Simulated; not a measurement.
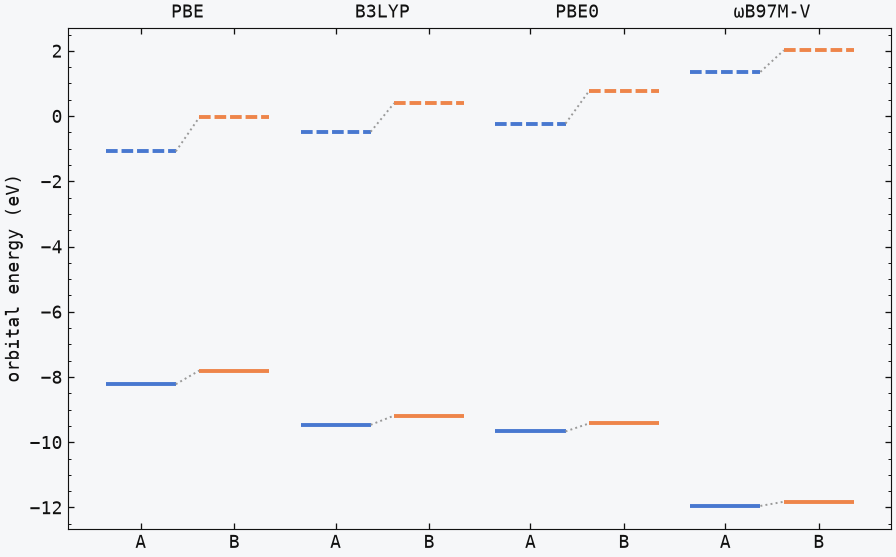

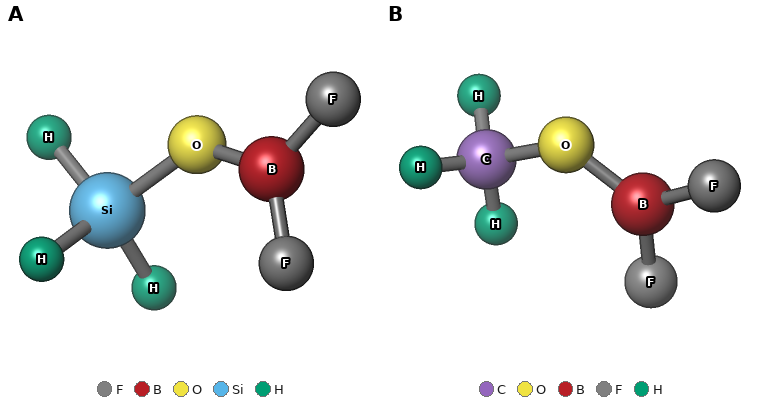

One change: A, BSiH₃OF₂ (SMILES FB(F)O[SiH3]), becomes B, CH₃BF₂O (SMILES COB(F)F). SiH₃ on O is replaced by CH₃. HOMO (solid) and LUMO (dashed) computed in def2-TZVPP at PBE0-D4/def2-TZVP geometries, both minima by their frequencies, gas phase. Empty levels above zero depend strongly on the basis.

> What does the change do to HOMO and LUMO?

PBE: the HOMO rises by 0.42 eV, the LUMO rises by 1.04 eV, and the separation goes from 7.14 to 7.76 eV. B3LYP: the HOMO rises by 0.28 eV, the LUMO rises by 0.88 eV, and the separation goes from 8.98 to 9.58 eV. PBE0: the HOMO rises by 0.24 eV, the LUMO rises by 0.99 eV, and the separation goes from 9.44 to 10.19 eV. ωB97M-V: the HOMO rises by 0.13 eV, the LUMO rises by 0.66 eV, and the separation goes from 13.31 to 13.84 eV.

> Do the functionals agree on the effect?

They agree on the direction for both levels; the HOMO shift lies between 0.13 and 0.42 eV and the LUMO shift between 0.66 and 1.04 eV, while the separations themselves differ by up to 6.2 eV between functionals.

Note: one conformer of each flexible molecule.
